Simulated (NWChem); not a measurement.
**C2H9AlN2: energy and gradient calculation**

System: C2H9AlN2, SMILES C[CH2][Al]([NH2])[NH2].
Method: BLYP/6-311G**, RKS (NWChem 7.3.0).

The geometry comes from this level: PBE0-D4/def2-TZVP.

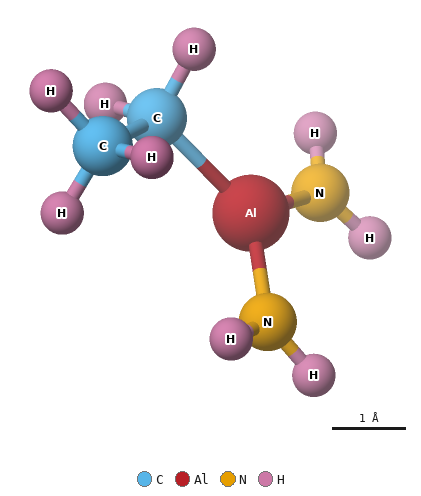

Figure 1. The structure (ball-and-stick view, seen at a tilt). Sticks mark near contacts. Bond lengths as drawn: Al–C 1.96 Å, Al–N 1.77 Å, C–C 1.53 Å, C–H 1.09 to 1.10 Å and H–N 1.01 Å.

### Input file
```python
from ase.io import read
from ase.calculators.nwchem import NWChem

atoms = read('a.xyz')

calc = NWChem(
    label='a',
    theory='dft',
    memory='2200 mb',
    basis='6-311G**',
    basispar='spherical bse',
    dft={'xc': 'becke88 lyp', 'mult': '1', 'grid': 'fine', 'convergence': 'energy 1e-08', 'iterations': '100', 'mulliken': None},
)
atoms.calc = calc

forces = atoms.get_forces()
print(f"energy = {atoms.get_potential_energy():.6f} eV")
print("forces (eV/A):")
for s, f in zip(atoms.symbols, forces):
    print(f"{s:2s} {f[0]:10.5f} {f[1]:10.5f} {f[2]:10.5f}")
print("dipole (e A):", atoms.get_dipole_moment().round(4))
```

### File a.xyz
```
14
C2H9AlN2
C     -1.234400     1.494500     0.735500
C      0.223300     1.139500     0.437200
Al     0.504400    -0.648300    -0.311200
N     -0.883000    -1.716800    -0.594300
N      2.130100    -1.229900    -0.717900
H     -1.852400     1.454100    -0.166300
H     -1.340600     2.501200     1.151700
H     -1.679100     0.801800     1.456000
H      0.653200     1.875500    -0.253800
H      0.824400     1.230800     1.350700
H     -0.851100    -2.648700    -0.972800
H     -1.835200    -1.461600    -0.391000
H      2.357300    -2.130800    -1.104700
H      2.970200    -0.690500    -0.590300
```

### File a.nwi
```
title "a"

permanent_dir a

scratch_dir a

start a

geometry units angstrom nocenter noautosym noautoz
  C  -1.2343999999999999e+00 1.4944999999999999e+00 7.3550000000000004e-01
  C  2.2330000000000000e-01 1.1395000000000000e+00 4.3719999999999998e-01
  Al 5.0439999999999996e-01 -6.4829999999999999e-01 -3.1119999999999998e-01
  N  -8.8300000000000001e-01 -1.7168000000000001e+00 -5.9430000000000005e-01
  N  2.1301000000000001e+00 -1.2299000000000000e+00 -7.1789999999999998e-01
  H  -1.8524000000000000e+00 1.4540999999999999e+00 -1.6630000000000000e-01
  H  -1.3406000000000000e+00 2.5011999999999999e+00 1.1516999999999999e+00
  H  -1.6791000000000000e+00 8.0179999999999996e-01 1.4560000000000000e+00
  H  6.5320000000000000e-01 1.8754999999999999e+00 -2.5380000000000003e-01
  H  8.2440000000000002e-01 1.2307999999999999e+00 1.3507000000000000e+00
  H  -8.5109999999999997e-01 -2.6486999999999998e+00 -9.7280000000000000e-01
  H  -1.8351999999999999e+00 -1.4616000000000000e+00 -3.9100000000000001e-01
  H  2.3573000000000000e+00 -2.1307999999999998e+00 -1.1047000000000000e+00
  H  2.9702000000000002e+00 -6.9050000000000000e-01 -5.9030000000000005e-01
end

memory 2200 mb

basis spherical bse noprint
   * library 6-311G**
end

dft
  xc becke88 lyp
  mult 1
  grid fine
  convergence energy 1e-08
  iterations 100
  mulliken
end

task dft gradient
```

Machine: 1 thread of Intel Xeon (Granite Rapids), 16 GiB of memory available, shared host.

Launched with:
```bash
export ASE_NWCHEM_COMMAND="nwchem PREFIX.nwi > PREFIX.nwo"
python run.py
```

### What the program printed
```
energy = -11799.227336 eV
forces (eV/A):
C    -0.27382    0.09410    0.06664
C     0.28334   -0.02052   -0.03594
Al   -0.00530    0.21885    0.08711
N    -0.05466   -0.04690   -0.01270
N     0.06587   -0.02062   -0.01491
H    -0.15226    0.00818   -0.18964
H    -0.05327    0.23829    0.10104
H    -0.11519   -0.13601    0.16774
H     0.09421    0.16810   -0.13457
H     0.12830    0.03651    0.19119
H    -0.01111   -0.43781   -0.17494
H    -0.43431    0.08670    0.08099
H     0.13154   -0.41431   -0.18059
H     0.39662    0.22538    0.04865
dipole (e A): [ 0.0498 -0.1438 -0.0632]
```

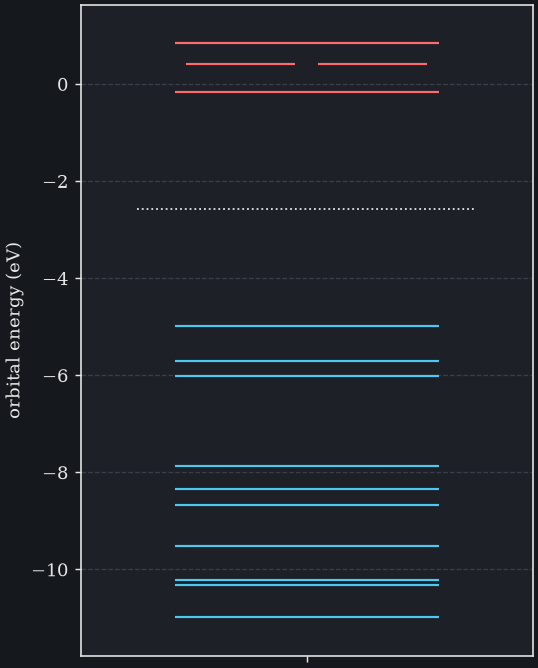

Figure 2. Orbital energies near the frontier; the dotted line parts filled from empty levels, and levels within 0.02 eV of each other stand side by side. Highest filled −4.99 eV, lowest empty −0.16 eV, 4.83 eV apart.

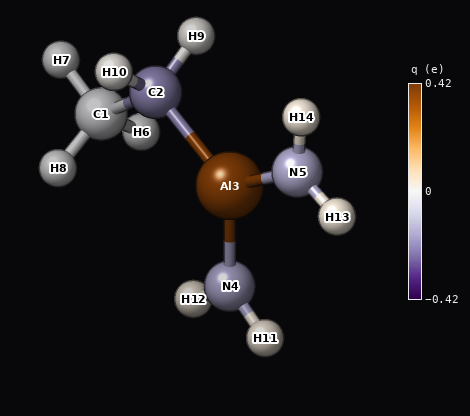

Figure 3. Löwdin charges, as the colour of each atom (ball-and-stick view, seen at a tilt; atoms are numbered from 1 in the order of the input). By element: C −0.21 to −0.01, Al +0.40, N −0.16 and H 0.00 to +0.03 e.

### Key numbers

| quantity | value |
| --- | --- |
| outcome | converged |
| total energy | −433.613610 hartree |
| basis functions | 152 |
| largest force | 0.472 eV/Å |
| HOMO | −4.99 eV |
| LUMO | −0.16 eV |
| dipole moment | 0.79 D |
| wall time | 56 s |
| peak memory | 0.13 GiB |

### Notes

Further notes kept with the run: grid integrates the density poorly.
